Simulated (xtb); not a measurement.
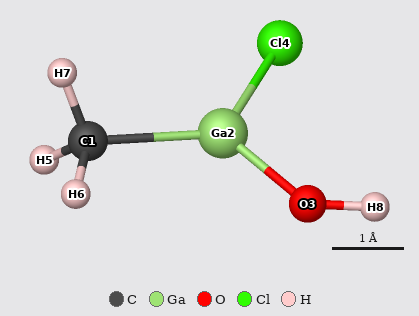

**Figure 1.** The input geometry (ball-and-stick view, seen at a tilt; atoms are numbered from 1 in the order of the input). Sticks mark near contacts.

CH₄ClGaO: frequency calculation

The run: frequency calculation of CH₄ClGaO, SMILES [CH3][Ga]([OH])[Cl]. Method and program: GFN1-xTB (xtb 6.7.1).

The geometry was optimised with GFN1-xTB.

Input (struc.xyz)
```
8
start
C     -0.129264     1.310361    -0.262585
Ga    -0.111753    -0.648715    -0.071022
O      0.900729    -1.412393     1.167505
Cl    -1.254735    -2.018440    -1.277917
H     -1.144161     1.706689    -0.163798
H      0.495482     1.795311     0.490177
H      0.239435     1.610214    -1.248200
H      1.004256    -2.343027     1.365839
```

File .CHRG
```
0
```

File .UHF
```
0
```

File input.inp
```
$hess
   step=0.02
$end
```

Machine: 1 thread of Intel Xeon @ 2.70GHz, 189 GiB of memory available, shared host.

Launched with:
```bash
xtb struc.xyz --gfn1 --hess -I input.inp | tee out.txt
```

What the program printed
```
* xtb version 6.7.1
   ID    Z sym.   atoms
    1    6 C      1
    2   31 Ga     2
    3    8 O      3
    4   17 Cl     4
    5    1 H      5-8

           -------------------------------------------------
          |                Calculation Setup                |
           -------------------------------------------------

          program call               : xtb struc.xyz --gfn1 --hess -I input.inp
          coordinate file            : struc.xyz
          omp threads                :                     1

########################################################################
[WARNING] Please study the warnings concerning your input carefully
-1- prog_main_parseArguments: The use of '--gfn1' is discouraged, please use '--gfn 1' next time
########################################################################

           -------------------------------------------------
          |                 G F N 1 - x T B                 |
           -------------------------------------------------

      * Hamiltonian:
        H0-scaling (s, p, d)           1.850000    2.250000    2.000000
        zeta-weighting                 0.000000
      * Dispersion:
        s8                             2.400000
        a1                             0.630000
        a2                             5.000000
        s9                             0.000000
      * Repulsion:
        kExp                           1.500000
        rExp                           1.000000
      * Coulomb:
        alpha                          2.000000
        third order                    atomic
        anisotropic                    false
      * Halogen bond correction:
        rad-scale                      1.300000
        damping                        0.440000

          ...................................................
          :                      SETUP                      :
          :.................................................:
          :  # basis functions                  36          :
          :  # atomic orbitals                  34          :
          :  # shells                           18          :
          :  # electrons                        24          :
          :  # halogen bonds                     1          :
          :  max. iterations                   250          :
          :  Hamiltonian                  GFN1-xTB          :
          :  restarted?                      false          :
          :  GBSA solvation                  false          :
          :  PC potential                    false          :
          :  electronic temp.          300.0000000     K    :
          :  accuracy                    1.0000000          :
          :  -> integral cutoff          0.2500000E+02      :
          :  -> integral neglect         0.1000000E-07      :
          :  -> SCF convergence          0.1000000E-05 Eh   :
          :  -> wf. convergence          0.2000000E-04 e    :
          :  Broyden damping             0.4000000          :
          :  net charge                          0          :
          :  unpaired electrons                  0          :
          ...................................................

 iter      E             dE          RMSdq      gap      omega  full diag
   1    -14.7131510 -0.147132E+02  0.655E+00    6.24       0.0  T
   2    -14.7169610 -0.380998E-02  0.400E+00    6.34       1.0  T
   3    -14.7171984 -0.237443E-03  0.185E-01    6.33       1.0  T
   4    -14.7172519 -0.534465E-04  0.779E-02    6.34       1.0  T
   5    -14.7172594 -0.746229E-05  0.704E-03    6.33       5.0  T
   6    -14.7172596 -0.282427E-06  0.135E-03    6.33      26.1  T
   7    -14.7172596 -0.136445E-08  0.313E-04    6.33     113.0  T
   8    -14.7172596 -0.729621E-10  0.790E-05    6.33     447.5  T
   9    -14.7172596 -0.114895E-10  0.196E-05    6.33    1803.0  T

   *** convergence criteria satisfied after 9 iterations ***

         #    Occupation            Energy/Eh            Energy/eV
      -------------------------------------------------------------
         1        2.0000           -0.8964443             -24.3935
       ...           ...                  ...                  ...
         6        2.0000           -0.5208004             -14.1717
         7        2.0000           -0.5170364             -14.0693
         8        2.0000           -0.4934381             -13.4271
         9        2.0000           -0.4865185             -13.2388
        10        2.0000           -0.4688308             -12.7575
        11        2.0000           -0.4622545             -12.5786
        12        2.0000           -0.4448605             -12.1053 (HOMO)
        13                         -0.2120589              -5.7704 (LUMO)
        14                         -0.1416887              -3.8555
        15                         -0.1261710              -3.4333
        16                         -0.1131462              -3.0789
        17                         -0.0923223              -2.5122
       ...                                ...                  ...
        34                          0.7208373              19.6150
      -------------------------------------------------------------
                  HL-Gap            0.2328016 Eh            6.3349 eV
             Fermi-level           -0.3284597 Eh           -8.9378 eV

 SCC (total)                   0 d,  0 h,  0 min,  0.013 sec
 SCC setup                      ...        0 min,  0.000 sec (  1.410%)
 Dispersion                     ...        0 min,  0.000 sec (  0.374%)
 classical contributions        ...        0 min,  0.000 sec (  0.210%)
 integral evaluation            ...        0 min,  0.003 sec ( 24.307%)
 iterations                     ...        0 min,  0.004 sec ( 28.488%)
 molecular gradient             ...        0 min,  0.006 sec ( 42.360%)
 printout                       ...        0 min,  0.000 sec (  2.677%)

         :::::::::::::::::::::::::::::::::::::::::::::::::::::
         ::                     SUMMARY                     ::
         :::::::::::::::::::::::::::::::::::::::::::::::::::::
         :: total energy             -14.628565073469 Eh    ::
         :: gradient norm              0.000050882458 Eh/a0 ::
         :: HOMO-LUMO gap              6.334853766241 eV    ::
         ::.................................................::
         :: SCC energy               -14.717259635303 Eh    ::
         :: -> electrostatic           0.054317939448 Eh    ::
         :: repulsion energy           0.090828192365 Eh    ::
         :: dispersion energy         -0.002133630531 Eh    ::
         :: halogen bond corr.         0.000000000000 Eh    ::
         :: add. restraining           0.000000000000 Eh    ::
         :: total charge              -0.000000000000 e     ::
         :::::::::::::::::::::::::::::::::::::::::::::::::::::

           -------------------------------------------------
          |                Numerical Hessian                |
           -------------------------------------------------
step length          :   0.02000
SCC accuracy         :   0.30000
Hessian scale factor :   1.00000
frozen atoms in %    :   0.00000    0
RMS gradient         :   0.00005
estimated CPU  time      0.01 min

writing file <hessian>.

 projected vibrational frequencies (cm⁻¹)
eigval :       -0.00    -0.00    -0.00     0.00     0.00     0.00
eigval :       24.62   102.83   117.61   156.02   365.34   376.32
eigval :      496.69   559.27   603.04   666.02   698.95  1252.24
eigval :     1428.83  1432.87  2969.30  3000.72  3023.16  3708.61
           -------------------------------------------------
          |                Property Printout                |
           -------------------------------------------------

    * Orbital Energies and Occupations

         #    Occupation            Energy/Eh            Energy/eV
      -------------------------------------------------------------
         1        2.0000           -0.8964442             -24.3935
         2        2.0000           -0.7330923             -19.9485
         3        2.0000           -0.6267522             -17.0548
         4        2.0000           -0.5888001             -16.0221
         5        2.0000           -0.5376230             -14.6295
         6        2.0000           -0.5208007             -14.1717
         7        2.0000           -0.5170366             -14.0693
         8        2.0000           -0.4934380             -13.4271
         9        2.0000           -0.4865185             -13.2388
        10        2.0000           -0.4688308             -12.7575
        11        2.0000           -0.4622545             -12.5786
        12        2.0000           -0.4448606             -12.1053 (HOMO)
        13                         -0.2120590              -5.7704 (LUMO)
        14                         -0.1416887              -3.8555
        15                         -0.1261711              -3.4333
        16                         -0.1131462              -3.0789
        17                         -0.0923223              -2.5122
        18                         -0.0918362              -2.4990
        19                         -0.0390853              -1.0636
        20                         -0.0379031              -1.0314
        21                         -0.0286655              -0.7800
        22                         -0.0242755              -0.6606
        23                         -0.0166246              -0.4524
       ...                                ...                  ...
        34                          0.7208373              19.6150
      -------------------------------------------------------------
                  HL-Gap            0.2328016 Eh            6.3349 eV
             Fermi-level           -0.3284598 Eh           -8.9378 eV

  Mulliken/CM5 charges         n(s)   n(p)   n(d)
     1C    -0.15838 -0.29353   1.011  3.147  0.000
     2Ga    0.49428  0.49708   1.111  0.981  0.413
     3O    -0.61292 -0.81962   1.651  4.962  0.000
     4Cl   -0.21752 -0.20916   1.892  5.331 -0.006
     5H     0.04674  0.09875   0.953  0.000  0.000
     6H     0.05530  0.10783   0.945  0.000  0.000
     7H     0.04735  0.09936   0.953  0.000  0.000
     8H     0.34516  0.51930   0.655  0.000  0.000

Wiberg/Mayer (AO) data.
largest (>0.10) Wiberg bond orders for each atom

 ---------------------------------------------------------------------------
     #   Z sym  total        # sym  WBO       # sym  WBO       # sym  WBO
 ---------------------------------------------------------------------------
     1   6 C    3.974 --     2 Ga   0.953     6 H    0.953     5 H    0.948
                             7 H    0.947     4 Cl   0.100
     2  31 Ga   3.343 --     4 Cl   1.144     3 O    1.102     1 C    0.953
     3   8 O    2.083 --     2 Ga   1.102     8 H    0.858
     4  17 Cl   1.309 --     2 Ga   1.144     1 C    0.100
     5   1 H    1.000 --     1 C    0.948
     6   1 H    0.999 --     1 C    0.953
     7   1 H    1.000 --     1 C    0.947
     8   1 H    0.883 --     3 O    0.858
 ---------------------------------------------------------------------------

Topologies differ in total number of bonds
Writing topology from bond orders to xtbtopo.mol

 dipole moment from electron density (au)
     X       Y       Z
   0.1911   0.5430   0.1718  total (Debye):    1.527

           -------------------------------------------------
          |               Frequency Printout                |
           -------------------------------------------------
 projected vibrational frequencies (cm⁻¹)
eigval :       -0.00    -0.00    -0.00     0.00     0.00     0.00
eigval :       24.62   102.83   117.61   156.02   365.34   376.32
eigval :      496.69   559.27   603.04   666.02   698.95  1252.24
eigval :     1428.83  1432.87  2969.30  3000.72  3023.16  3708.61
 reduced masses (amu)
   1: 24.42   2: 25.29   3: 37.59   4: 46.07   5: 37.84   6: 36.03   7:  1.54   8: 38.26
   9: 25.87  10: 22.43  11:  2.36  12: 42.55  13:  5.20  14: 19.32  15: 26.00  16:  3.89
  17:  3.38  18:  3.27  19:  1.62  20:  1.60  21:  1.32  22:  1.97  23:  1.97  24:  1.90
Molecule has no symmetry elements
It seems to be the C1 point group
 IR intensities (km·mol⁻¹)
   1:  0.21   2:  0.21   3:  0.20   4:  0.04   5:  0.20   6:  0.11   7:  0.08   8: 25.78
   9:  8.01  10: 22.60  11:292.03  12: 62.45  13:282.30  14: 75.46  15:123.86  16: 80.62
  17:123.48  18:  9.73  19:  4.88  20:  4.66  21: 18.65  22: 23.95  23: 17.81  24: 39.11
 Raman intensities (Ä⁴*amu⁻¹)
   1:  0.00   2:  0.00   3:  0.00   4:  0.00   5:  0.00   6:  0.00   7:  0.00   8:  0.00
   9:  0.00  10:  0.00  11:  0.00  12:  0.00  13:  0.00  14:  0.00  15:  0.00  16:  0.00
  17:  0.00  18:  0.00  19:  0.00  20:  0.00  21:  0.00  22:  0.00  23:  0.00  24:  0.00
 output can be read by thermo (or use thermo option).
 writing <g98.out> molden fake output.
 recommended (thermochemical) frequency scaling factor: 1.0
           -------------------------------------------------
          |             Thermodynamic Functions             |
           -------------------------------------------------

c1  symmetry found (for desy threshold:  0.10E+00) used in thermo

          ...................................................
          :                      SETUP                      :
          :.................................................:
          :  # frequencies                          18      :
          :  # imaginary freq.                       0      :
          :  linear?                             false      :
          :  only rotor calc.                    false      :
          :  symmetry                               c1      :
          :  rotational number                       1      :
          :  scaling factor                  1.0000000      :
          :  rotor cutoff                   50.0000000 cm⁻¹ :
          :  imag. cutoff                  -20.0000000 cm⁻¹ :
          :.................................................:

    mode    ω/cm⁻¹     T·S(HO)/kcal·mol⁻¹    T·S(FR)/kcal·mol⁻¹   T·S(vib)
   ------------------------------------------------------------------------
       1     24.62    -1.85487 (  5.56%)    -1.26526 ( 94.44%)    -1.29802
       2    102.83    -1.01371 ( 94.71%)    -0.84268 (  5.29%)    -1.00466
       3    117.61    -0.93595 ( 96.84%)    -0.80291 (  3.16%)    -0.93174
       4    156.02    -0.77446 ( 98.96%)    -0.71927 (  1.04%)    -0.77388
   ------------------------------------------------------------------------

   temp. (K)  partition function   enthalpy   heat capacity  entropy
                                   cal/mol     cal/K/mol   cal/K/mol   J/K/mol
 298.15  VIB   194.                 2802.597     15.294     17.956
         ROT  0.162E+06              888.752      2.981     26.818
         INT  0.314E+08             3691.350     18.275     44.773
         TR   0.156E+28             1481.254      4.968     40.643
         TOT                        5172.6038    23.2431    85.4161   357.3810

       T/K    H(0)-H(T)+PV         H(T)/Eh          T*S/Eh         G(T)/Eh
   ------------------------------------------------------------------------
    298.15    0.824307E-02    0.560446E-01    0.405839E-01    0.154606E-01
   ------------------------------------------------------------------------

         :::::::::::::::::::::::::::::::::::::::::::::::::::::
         ::                  THERMODYNAMIC                  ::
         :::::::::::::::::::::::::::::::::::::::::::::::::::::
         :: total free energy         -14.613104431396 Eh   ::
         ::.................................................::
         :: total energy              -14.628565073471 Eh   ::
         :: zero point energy           0.047801523235 Eh   ::
         :: G(RRHO) w/o ZPVE           -0.032340881160 Eh   ::
         :: G(RRHO) contrib.            0.015460642075 Eh   ::
         :::::::::::::::::::::::::::::::::::::::::::::::::::::

           -------------------------------------------------
          | TOTAL ENERGY              -14.628565073471 Eh   |
          | TOTAL ENTHALPY            -14.572520481461 Eh   |
          | TOTAL FREE ENERGY         -14.613104431396 Eh   |
          | GRADIENT NORM               0.000050914328 Eh/α |
          | HOMO-LUMO GAP               6.334855241398 eV   |
           -------------------------------------------------

------------------------------------------------------------------------
------------------------------------------------------------------------
 total:
 *  cpu-time:     0 d,  0 h,  0 min,  0.583 sec
 * ratio c/w:     1.000 speedup
 SCF:
 *  cpu-time:     0 d,  0 h,  0 min,  0.014 sec
 * ratio c/w:     1.000 speedup
 analytical hessian:
 *  cpu-time:     0 d,  0 h,  0 min,  0.557 sec
 * ratio c/w:     1.000 speedup
```

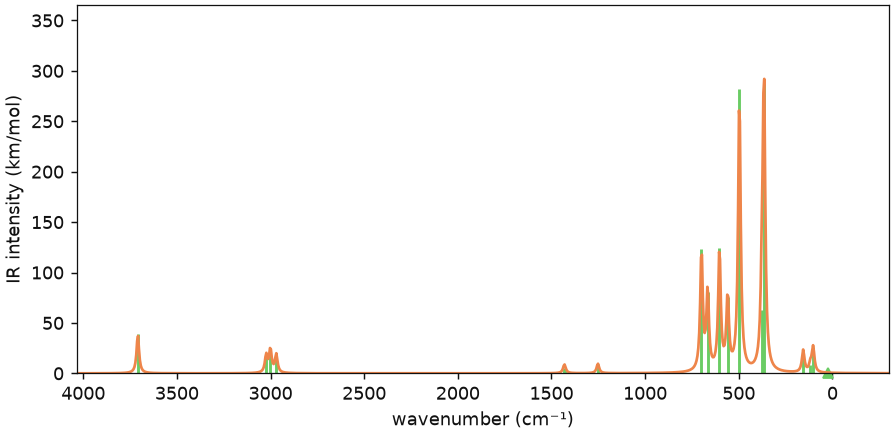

**Figure 2.** Harmonic infrared spectrum, unscaled: sticks (degenerate modes added up, dark ones marked on the axis) with a Lorentzian envelope of 16 cm⁻¹ full width, scaled to the tallest stick. 18 modes from 25 to 3709 cm⁻¹, none imaginary. The strongest line is at 365 cm⁻¹ (292 km/mol).

Key numbers

| quantity | value |
| --- | --- |
| outcome | converged |
| electrons treated | 24 |
| total energy | −14.628565 hartree |
| dispersion energy | −0.002134 hartree |
| basis functions | 36 |
| HOMO | −12.11 eV |
| LUMO | −5.77 eV |
| zero-point energy | 0.047802 hartree |
| dipole moment | 1.53 D |
| wavenumbers, lowest and highest | 25 and 3709 cm⁻¹ |
| wall time | 0.62 s |
| peak memory | 0.073 GiB |

Settings noted for this run: method = gfn1-xtb; task = frequencies; x = {"hess_step": 0.02}; geo = {"prev": "A"}. These settings are looser than, or depart from, a standard set-up, so the numbers are not reference values for this system.
